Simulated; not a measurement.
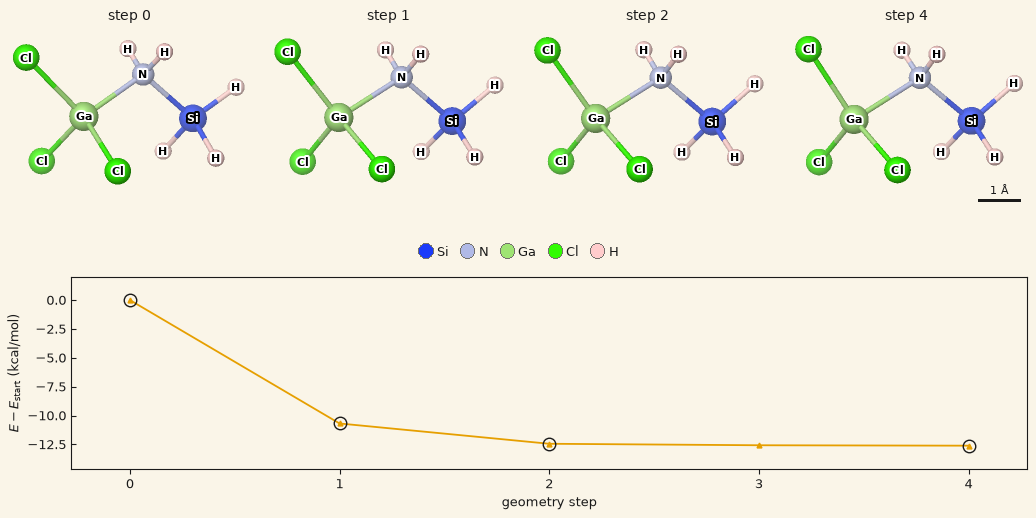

Frames of a relaxation of GaSiNH5Cl3 (coarse preliminary run), marked on the history of the run. The picture is a ball-and-stick view, seen at a tilt.

The start comes from a force field.

Method: RKS PBE-D4/def2-SVP.

Input
```yaml
crystal:
  periodic: [false, false, false]
  atoms:
    - {symbol: Si, position_ang: [-0.006900, -1.283100, 0.977200]}
    - {symbol: N, position_ang: [0.767400, -0.247000, -0.274500]}
    - {symbol: Ga, position_ang: [-0.368600, 1.241700, -0.778900]}
    - {symbol: Cl, position_ang: [-2.168600, 0.527500, -1.607100]}
    - {symbol: Cl, position_ang: [0.710400, 2.433200, -2.305600]}
    - {symbol: Cl, position_ang: [-0.733400, 2.519700, 0.996400]}
    - {symbol: H, position_ang: [0.832400, -2.369900, 1.335900]}
    - {symbol: H, position_ang: [-1.285600, -1.733900, 0.420600]}
    - {symbol: H, position_ang: [-0.313200, -0.408400, 2.204700]}
    - {symbol: H, position_ang: [1.678300, 0.101400, 0.141400]}
    - {symbol: H, position_ang: [0.953000, -0.838100, -1.089500]}
basis:
  gaussian: {orbitals: def2-SVP}
hamiltonian: {xc: pbe, dispersion: d4}
relax: {f_tol: 0.03, max_steps: 200}
```

Run as
```bash
dft run in.yaml --threads 4 --pin off --events-out ev --progress --plain --max-ram 11315MiB
```

Describe the path.

The energy falls by 12.6 kcal/mol in 4 geometry steps. The largest force component goes from 2.9 to 0.011 eV/Å. Cl5 moves most after the best rigid fit: 0.25 Å. Largest moves by element: Cl 0.25 Å, Ga 0.22 Å, H 0.13 Å, N 0.08 Å, Si 0.07 Å. Near-neighbour distances that change, for instance: N2–Ga3 1.939 → 2.098 Å, Si1–H7 1.419 → 1.501 Å, Ga3–Cl4 2.106 → 2.178 Å, Si1–H9 1.538 → 1.492 Å. Among the angles between lasting bonds that change: N2–Ga3–Cl4 110.0° → 101.0°, N2–Ga3–Cl5 107.9° → 99.3°, N2–Ga3–Cl6 109.3° → 100.9°. Cost: 14 s on 4 threads of Arm Neoverse V2 (shared host). From step 0 to 1: Cl5 moves most (0.15 Å), energy −10.7 kcal/mol. From step 1 to 2: Ga3 moves most (0.08 Å), energy −1.76 kcal/mol. From step 2 to 4: Cl5 moves most (0.06 Å), energy −0.16 kcal/mol.
